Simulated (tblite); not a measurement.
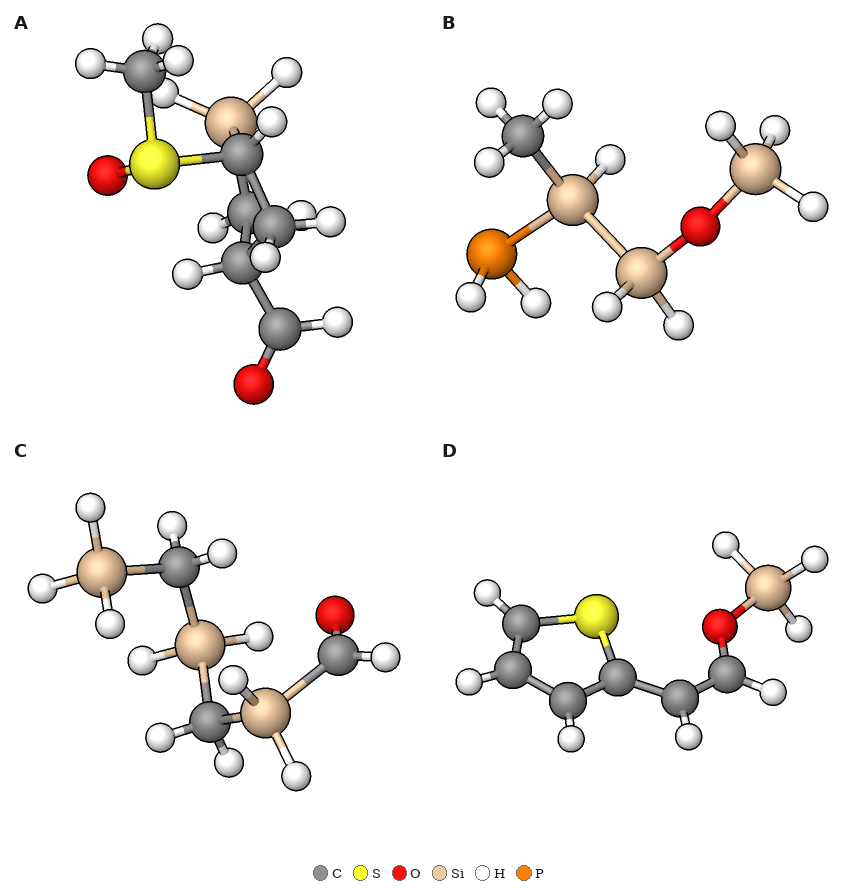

The picture comes from a calculation with tblite.

```xyz
17
charge 0, multiplicity 1
Si    3.1105    1.0780    1.0338
O     1.7460    0.3518    0.5169
C     1.5284   -0.7586   -0.2054
C     0.2946   -1.1872   -0.4983
C    -0.9162   -0.5368   -0.0923
C    -2.2011   -0.9295   -0.3689
C    -3.1727   -0.0689    0.1738
C    -2.6237    0.9698    0.8577
S    -0.9055    0.9199    0.8543
H     3.8678    0.1653    1.8941
H     3.9490    1.4464   -0.1098
H     2.5211    2.2058    1.7304
H     2.4031   -1.2991   -0.5455
H     0.1833   -2.0869   -1.0840
H    -2.4321   -1.8093   -0.9431
H    -4.2321   -0.2168    0.0599
H    -3.1273    1.7681    1.3659
```

> Which panel shows the molecule in this file?

D. The file holds C6H8OSSi, `[SiH3]O/C=C\c1cccs1`.

Time and hardware: 4 timed runs behind this (inputs of 17 to 22 atoms) took 0.79 to 2 s of wall time each, on one thread of Arm Neoverse N1 or Arm Neoverse V1. The hosts were shared with other jobs, which can slow a run.
